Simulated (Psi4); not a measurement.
C₂H₅FOSi: single-point calculation

System: C₂H₅FOSi, SMILES FC1CO[SiH2]1.
Method: B3LYP/6-311+G**, RKS (Psi4 1.11).

The geometry comes from this level: PBE0-D4/def2-TZVP.

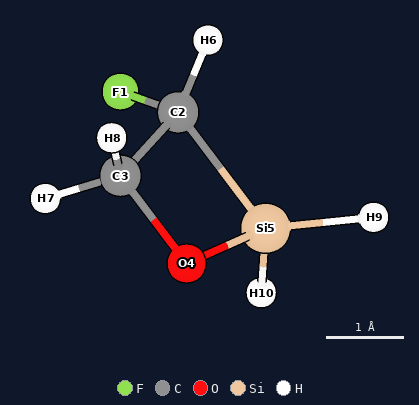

Figure 1. The input geometry (ball-and-stick view, seen at a tilt; atoms are numbered from 1 in the order of the input).

Input file (calc.py)
```python
import psi4

psi4.set_memory(1600000000)
psi4.set_num_threads(1)
psi4.set_output_file('run.log', False)

molecule = psi4.geometry("""
0 1
F     -1.820400    -0.327800    -0.810900
C     -0.876100    -0.083100     0.166900
C      0.290700    -1.089800     0.153300
O      1.429900    -0.216400    -0.011900
Si     0.510300     1.162100    -0.206800
H     -1.390500    -0.023800     1.127800
H      0.197300    -1.773400    -0.695500
H      0.400800    -1.665100     1.076000
H      0.820800     2.228700     0.780400
H      0.520200     1.737300    -1.576300
symmetry c1
""")

psi4.set_options({
    'basis': '6-311+G**',
    'puream': True,
    'scf_type': 'pk',
    'dft_radial_points': 75,
    'dft_spherical_points': 302,
})

result = psi4.energy("B3LYP", molecule=molecule)
print(f'total energy {result:.8f} hartree = {result * 27.211386:.5f} eV')
```

Run as:
```bash
python calc.py
```

What the program printed
```
h
    h
    h

    -----------------------------------------------------------------------

    Memory:     1.5 GiB
    Threads:    1
                ecpint, einsums, f̶o̶r̶t̶e̶, gauxc, gcp, g̶d̶m̶a̶, geometric, g̶p̶u̶_̶d̶f̶c̶c̶,
                i̶n̶t̶e̶g̶r̶a̶t̶o̶r̶x̶x̶, i̶p̶i̶, libefp, m̶d̶i̶, m̶p̶2̶d̶, m̶r̶c̶c̶, ooo,
                o̶p̶e̶n̶f̶e̶r̶m̶i̶o̶n̶p̶s̶i̶4̶, pcmsolver, p̶s̶i̶4̶f̶o̶c̶k̶c̶i̶, p̶s̶i̶x̶a̶s̶,
                p̶y̶e̶i̶n̶s̶u̶m̶s̶, r̶e̶s̶p̶, s̶i̶m̶i̶n̶t̶, s̶n̶s̶m̶p̶2̶,
                v̶2̶r̶d̶m̶_̶c̶a̶s̶s̶c̶f̶

   => Loading Basis Set <=

    Name: 6-311+G**
    Role: ORBITAL
    Keyword: BASIS

         ---------------------------------------------------------
                                   SCF
                              RKS Reference
                        1 Threads,   1525 MiB Core
         ---------------------------------------------------------

  ==> Geometry <==

    Molecular point group: c1
    Full point group: C1

    Geometry (in Angstrom), charge = 0, multiplicity = 1:

       Center              X                  Y                   Z               Mass
    ------------   -----------------  -----------------  -----------------  -----------------
         F           -1.777916867013    -0.428396838852    -0.628077331413    18.998403162730
         C           -0.833616867013    -0.183696838852     0.349722668587    12.000000000000
         C            0.333183132987    -1.190396838852     0.336122668587    12.000000000000
         O            1.472383132987    -0.316996838852     0.170922668587    15.994914619570
         SI           0.552783132987     1.061503161148    -0.023977331413    27.976926534650
         H           -1.348016867013    -0.124396838852     1.310622668587     1.007825032230
         H            0.239783132987    -1.873996838852    -0.512677331413     1.007825032230
         H            0.443283132987    -1.765696838852     1.258822668587     1.007825032230
         H            0.863283132987     2.128103161148     0.963222668587     1.007825032230
         H            0.562683132987     1.636703161148    -1.393477331413     1.007825032230

  Running in c1 symmetry.

  Rotational constants: A =      0.22962  B =      0.12080  C =      0.08882 [cm^-1]
  Rotational constants: A =   6883.90128  B =   3621.63066  C =   2662.63020 [MHz]
  Nuclear repulsion =  240.117748317591975

  Charge       = 0
  Multiplicity = 1
  Electrons    = 48
  Nalpha       = 24
  Nbeta        = 24

  ==> Algorithm <==

  SCF Algorithm Type is PK.
  DIIS enabled.
  MOM disabled.
  Fractional occupation disabled.
  Guess Type is SAD.
  Energy threshold   = 1.00e-06
  Density threshold  = 1.00e-06
  Integral threshold = 1.00e-12

  ==> Primary Basis <==

  Basis Set: 6-311+G**
    Blend: 6-311+G**
    Number of shells: 74
    Number of basis functions: 148
    Number of Cartesian functions: 153
    Spherical Harmonics?: true
    Max angular momentum: 2

  ==> DFT Potential <==

   => LibXC <=

    Version 7.1.2

   => Composite Functional: B3LYP <=

    B3LYP Hyb-GGA Exchange-Correlation Functional

    Deriv               =              1
    GGA                 =           TRUE
    Meta                =          FALSE

    Exchange Hybrid     =           TRUE
    MP2 Hybrid          =          FALSE

   => Exchange Functionals <=

    0.0800   Slater exchange
    0.7200         Becke 88

   => Exact (HF) Exchange <=

    0.2000               HF

   => Correlation Functionals <=

    0.1900   Vosko, Wilk & Nusair (VWN5_RPA)
    0.8100   Lee, Yang & Parr

   => LibXC Density Thresholds  <==

    XC_HYB_GGA_XC_B3LYP:  1.00E-15

   => Molecular Quadrature <=

    Radial Scheme          =       TREUTLER
    Pruning Scheme         =           NONE
    Nuclear Scheme         =       TREUTLER

    Blocking Scheme        =         OCTREE
    BS radius alpha        =              1
    Pruning alpha          =              1
    Radial Points          =             75
    Spherical Points       =            302
    Total Points           =         215728
    Total Blocks           =           1630
    Max Points             =            256
    Max Functions          =            143
    Weights Tolerance      =       1.00E-15

  ==> Integral Setup <==

  Using integral reordering PK algorithm.
  Sizing the integral batches needed.
  Building batch lookup table.
   Calculation information:
      Number of atoms:                  10
      Number of AO shells:              74
      Number of primitives:            131
      Number of atomic orbitals:       153
      Number of basis functions:       148

      Integral cutoff                 1.00e-12
      Number of threads:                 1

	Batch   1 pq = [       0,   11026] index = [             0,60791851] size =     60791851
  Task number: 3
  Buffer size: 30375000
  Buffer per thread: 2
  We computed 3469932 shell quartets total.
  Whereas there are 3851700 unique shell quartets.

  ==> DiskJK: Disk-Based J/K Matrices <==

    J tasked:                  Yes
    K tasked:                  Yes
    wK tasked:                  No
    Memory [MiB]:             1029
    Schwarz Cutoff:          1E-12

  Cached 14.3% of DFT collocation blocks in 0.099 [GiB].

  Minimum eigenvalue in the overlap matrix is 1.0380386618E-04.
  Reciprocal condition number of the overlap matrix is 1.0342420379E-05.
    Using symmetric orthogonalization.

  ==> Pre-Iterations <==

  SCF Guess: Superposition of Atomic Densities via on-the-fly atomic UHF (no occupation information).

   -------------------------
    Irrep   Nso     Nmo
   -------------------------
     A        148     148
   -------------------------
    Total     148     148
   -------------------------

  ==> Iterations <==

                        Total Energy        Delta E     RMS |[F,P]|

   @RKS iter SAD:  -543.48163886777797   -5.43482e+02   0.00000e+00
   @RKS iter   1:  -543.54672227789831   -6.50834e-02   5.88788e-03 DIIS/ADIIS
   @RKS iter   2:  -543.03568136280217    5.11041e-01   9.25325e-03 DIIS/ADIIS
   @RKS iter   3:  -543.84988331032469   -8.14202e-01   1.67290e-03 DIIS/ADIIS
   @RKS iter   4:  -543.86782998574597   -1.79467e-02   6.75442e-04 DIIS/ADIIS
   @RKS iter   5:  -543.87162174647392   -3.79176e-03   1.43727e-04 DIIS/ADIIS
   @RKS iter   6:  -543.87179629402203   -1.74548e-04   4.12004e-05 DIIS
   @RKS iter   7:  -543.87180733340119   -1.10394e-05   1.42021e-05 DIIS
   @RKS iter   8:  -543.87180871008820   -1.37669e-06   2.59656e-06 DIIS
   @RKS iter   9:  -543.87180876764000   -5.75518e-08   4.07857e-07 DIIS
  Energy and wave function converged.

  ==> Post-Iterations <==

   Electrons on quadrature grid:
      Ntotal   =   47.9999815442 ; deviation = -1.846e-05

    Orbital Energies [Eh]
    ---------------------

    Doubly Occupied:

       1A    -66.134086     2A    -24.677205     3A    -19.127225
       4A    -10.251578     5A    -10.241068     6A     -5.306494
       7A     -3.666113     8A     -3.664184     9A     -3.663351
      10A     -1.211948    11A     -1.036045    12A     -0.750946
      13A     -0.646828    14A     -0.550787    15A     -0.529194
      16A     -0.491164    17A     -0.479761    18A     -0.450899
      19A     -0.424704    20A     -0.401385    21A     -0.375990
      22A     -0.326512    23A     -0.302535    24A     -0.293025

    Virtual:

      25A     -0.032763    26A     -0.002783    27A      0.011977
      28A      0.017941    29A      0.027907    30A      0.039259
      31A      0.048179    32A      0.062728    33A      0.064260
      34A      0.073535    35A      0.085005    36A      0.097624
      37A      0.106055    38A      0.118530    39A      0.126719
      40A      0.149145    41A      0.173847    42A      0.191685
      43A      0.207109    44A      0.212719    45A      0.220139
      46A      0.231180    47A      0.242807    48A      0.248423
      49A      0.264954    50A      0.273818    51A      0.294530
      52A      0.312632    53A      0.313562    54A      0.333911
      55A      0.340277    56A      0.386582    57A      0.395318
      58A      0.417816    59A      0.421266    60A      0.456507
      61A      0.471851    62A      0.526140    63A      0.533744
      64A      0.546317    65A      0.605379    66A      0.617960
      67A      0.624489    68A      0.636875    69A      0.660680
      70A      0.692751    71A      0.750338    72A      0.791262
      73A      0.842498    74A      0.878321    75A      0.938687
      76A      1.031891    77A      1.055340    78A      1.092346
      79A      1.129635    80A      1.143080    81A      1.207081
      82A      1.212141    83A      1.258288    84A      1.283299
      85A      1.351978    86A      1.401619    87A      1.417409
      88A      1.453614    89A      1.457264    90A      1.466046
      91A      1.516838    92A      1.534139    93A      1.547940
      94A      1.572557    95A      1.608135    96A      1.618177
      97A      1.656713    98A      1.683695    99A      1.750269
     100A      1.787513   101A      1.845021   102A      1.890884
     103A      1.927677   104A      1.953991   105A      2.055235
     106A      2.062567   107A      2.105632   108A      2.139171
     109A      2.215860   110A      2.405403   111A      2.477703
     112A      2.532371   113A      2.571093   114A      2.603706
     115A      2.647469   116A      2.703196   117A      2.759364
     118A      2.778840   119A      2.904842   120A      2.952837
     121A      3.015040   122A      3.134938   123A      3.165054
     124A      3.270250   125A      3.320226   126A      3.756743
     127A      3.784889   128A      3.804803   129A      3.932824
     130A      3.999521   131A      4.024927   132A      4.206913
     133A      4.802878   134A      5.035143   135A      5.096139
     136A      5.451565   137A      5.741641   138A      6.335682
     139A      6.361473   140A      6.615408   141A     11.368818
     142A     11.405056   143A     11.526053   144A     23.710666
     145A     23.810577   146A     49.921951   147A     66.791782
     148A    141.169888

    Final Occupation by Irrep:
              A
    DOCC [    24 ]
    NA   [    24 ]
    NB   [    24 ]

  @RKS Final Energy:  -543.87180876764000

   => Energetics <=

    Nuclear Repulsion Energy =            240.1177483175919747
    One-Electron Energy =               -1227.4393725195086517
    Two-Electron Energy =                 486.1073263595156959
    DFT Exchange-Correlation Energy =     -42.6575109252390376
    Empirical Dispersion Energy =           0.0000000000000000
    VV10 Nonlocal Energy =                  0.0000000000000000
    Total Energy =                       -543.8718087676400046

Computation Completed

Properties will be evaluated at   0.000000,   0.000000,   0.000000 [a0]

Properties computed using the SCF density matrix

 Multipole Moments:

 ------------------------------------------------------------------------------------
     Multipole            Electronic (a.u.)      Nuclear  (a.u.)        Total (a.u.)
 ------------------------------------------------------------------------------------

 L = 1.  Multiply by 2.5417464519 to convert [e a0] to [Debye]
 Dipole X            :         -2.5518169            2.4097606           -0.1420564
 Dipole Y            :         -0.2254490            0.4264200            0.2009710
 Dipole Z            :         -1.6340295            2.1176046            0.4835751
 Magnitude           :                                                    0.5425995

 ------------------------------------------------------------------------------------

	total time  =         19 seconds =       0.32 minutes
```

Standard output
```
total energy -543.87180877 hartree = -14799.50572 eV
```

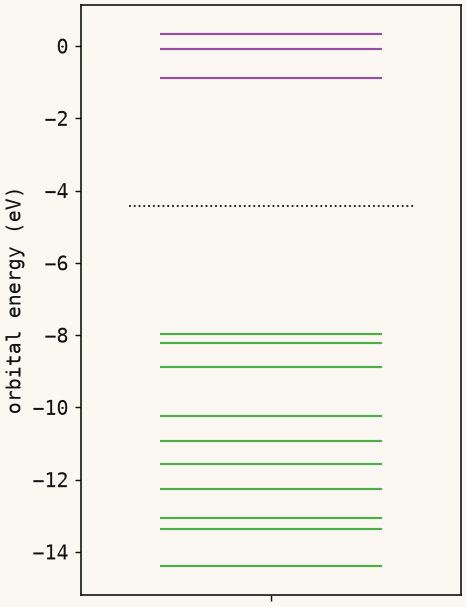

Figure 2. Orbital energies near the frontier; the dotted line parts filled from empty levels, and levels within 0.02 eV of each other stand side by side. Highest filled −7.97 eV, lowest empty −0.89 eV, 7.08 eV apart.

Key numbers

```tsv
quantity	value
outcome	converged
total energy	−543.871809 hartree
basis functions	148
HOMO	−7.97 eV
LUMO	−0.89 eV
dipole moment	1.38 D
hardware	1 thread of Intel Xeon (Granite Rapids), 12 GiB of memory available, shared host
wall time	20 s
peak memory	1.2 GiB
```
